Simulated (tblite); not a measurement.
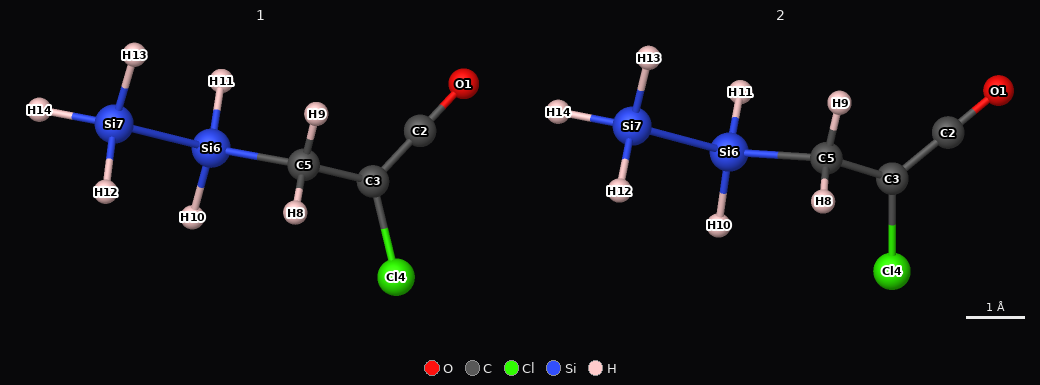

Two geometries of C3H7ClOSi2, drawn at one scale. One is the start of a relaxation, the other its converged end. Style: ball-and-stick. Shown at a tilt.

Theory: tblite 0.8.0, GFN2-xTB geometry optimisation, gas phase. 

### Which one is relaxed?

Structure 2 is the relaxed one. The largest move after the best rigid fit is that of Cl4, 0.63 Å. By element the largest moves are Cl 0.63 Å, O 0.38 Å, H 0.25 Å, C 0.18 Å, Si 0.08 Å. Near-neighbour distances that change, for instance: C5–Si6 1.879 → 1.924 Å, Si7–H13 1.499 → 1.466 Å, C3–Cl4 1.723 → 1.753 Å, Si7–H14 1.482 → 1.464 Å. Among the angles between lasting bonds that change: Si7–Si6–H11 110.6° → 115.0°, C5–Si6–H11 109.3° → 105.3°, Si7–Si6–H10 110.6° → 113.7°. Among other motions, groups turn about C3–C5 by about 25°. Over 92 geometry steps the energy falls by 14.3 kJ/mol.

Run time: the GFN2-xTB geometry optimisation behind this (14 atoms in its input) needed 0.85 s of wall time on one thread of AMD EPYC 7R43, with a peak memory of 0.18 GiB. The host was shared with other jobs.
